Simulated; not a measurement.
# PbGeS₃: crystal structure

PbGeS₃ (space group Pm3̄m, No. 221), a = 4.801 Å. Cell and atoms were relaxed with PBE.

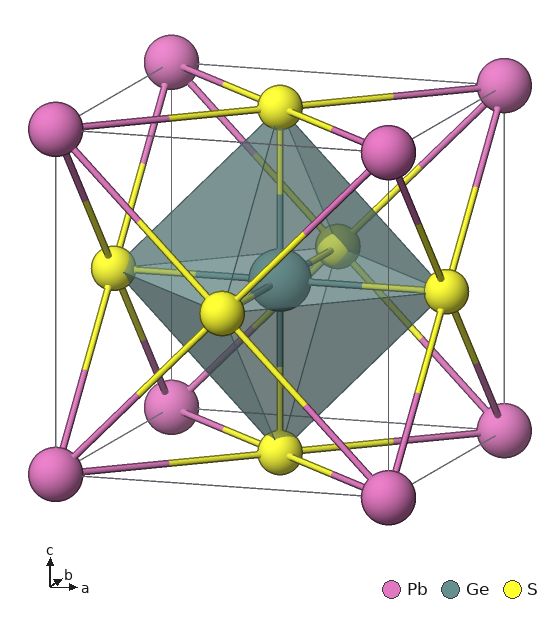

The Ge atoms sit inside the shaded polyhedra. Thin lines mark the conventional cell.

Around each Pb lie twelve S, at the corners of a regular cuboctahedron, 3.39 Å away. Each Ge has six S neighbours, 2.40 Å away, at the corners of a regular octahedron. The PbS₁₂ cuboctahedra share faces and corners with one another. The GeS₆ octahedra share corners with one another. Each S is bound to two Ge and four Pb. Taken together, the bonds run through the whole crystal in three dimensions.

The conventional cell holds 1 formula unit in 110.7 Å³, which makes a density of 5.64 g/cm³. The structure was constructed for the calculation and doesn't come from an experiment.

Measured cost: 3.6 s on 4 threads of Arm Neoverse V2, shared host (cell relaxation, PBE, GePbS3, 5 atoms, k-mesh 8×8×8, cutoff 420 eV).
